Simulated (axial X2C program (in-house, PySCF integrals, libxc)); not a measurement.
## IGe: relativistic diatomic calculation

- system: IGe, single determinant with M_S = 1/2 and |Λ| = 0 (not the lowest found).
- method: PBE0, spin-free X2C-1e, I dyall-cv3z, Ge dyall-cv3z (cores contracted) (axial X2C program (in-house, PySCF integrals, libxc))

## Input file
```
{"zs": [53, 32], "q": 0, "bas": ["dyall-cv3z", "dyall-cv3z"], "levels": ["PBE0", "HF", "LDA"], "cc": true, "r0": 2.54, "thr": -1.0, "nmax": 90, "npts": 10, "nst": 2, "ntry": 6}
```

The line is the task of a batch: nuclear charges, charge, bases, the levels to run, a first guess of the distance and further settings. This report covers PBE0 without spin-orbit coupling. The log is that of the reference distance 2.536 Å.

Launched within a batch (the task file carries these settings):
```bash
python <driver script> task.json out
```

## Log
```
spin-free X2C-1e  PBE0
basis functions 232  fitting functions 1244  grid points 5802
iter        total energy     max residual
   1      -9213.869852428     3.77e-01
   2      -9213.874953080     4.51e-04
   3      -9213.874955714     3.02e-04
   4      -9213.874956404     8.54e-05
   5      -9213.874956548     4.47e-05
   6      -9213.874956584     2.09e-05
   7      -9213.874956589     7.28e-06
converged
one-electron -13383.57562536  Coulomb 4078.68078745  exact exchange -64.69928040  xc functional -198.17853138  nuclear repulsion 353.89769311
```

## The points of the curve

| R (Å) | E (hartree) | dipole (D; origin at the first atom, positive when the second is positive) | highest filled (eV) | lowest empty (eV) |
| --- | --- | --- | --- | --- |
| 2.206 | −9213.815098 | −0.69 | −1.72 | −3.46 |
| 2.308 | −9213.841727 | −0.18 | −2.05 | −3.48 |
| 2.384 | −9213.856206 | 0.28 | −2.32 | −3.52 |
| 2.460 | −9213.867053 | 0.77 | −2.60 | −3.57 |
| 2.536 | −9213.874957 | 1.28 | −2.88 | −3.63 |
| 2.625 | −9213.881205 | 1.87 | −3.20 | −3.72 |
| 2.713 | −9213.884916 | 2.45 | −3.51 | −3.81 |
| 2.828 | −9213.886861 | 3.16 | −3.88 | −3.93 |
| 2.967 | −9213.886131 | 3.98 | −4.29 | −4.09 |

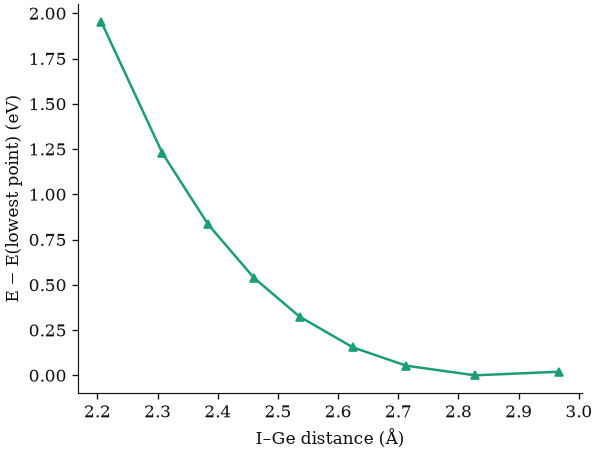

Fig. 1: Energy at 9 bond lengths, for one set of occupations held fixed; the line joins the points. The lowest point is at 2.83 Å; the points are too few or too rough near it for spectroscopic constants. The lowest point lies 0.96 eV below I + Ge.

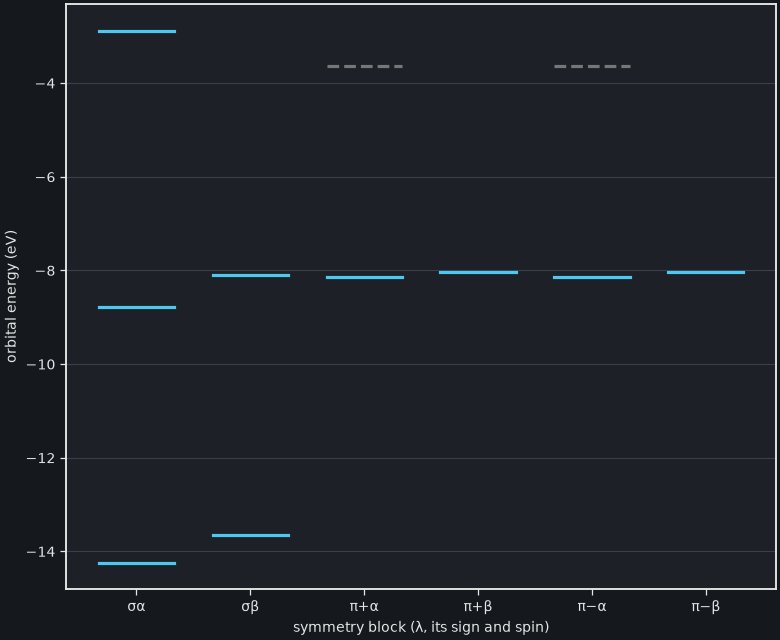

Fig. 2: Orbital energies near the frontier at 2.54 Å, filled (solid) and empty (dashed); a label such as π−α means λ = −1 and α spin. The highest filled orbital (σα; 47 % Ge p, 21 % I p) lies at −2.88 eV, the lowest empty one (π+α; 84 % Ge p, 12 % I p) at −3.63 eV.

## Key numbers

- outcome: converged
- largest ⟨S²⟩ along the curve: 0.76
- hardware: 1 thread of Arm Neoverse V1, 24 GiB of memory available, shared host
- wall time: 12 s
- peak memory: 0.78 GiB

## Notes

Limits: 9 of the 10 points asked for were kept; at some distances an empty level lies below a filled one, since the occupations are held fixed.
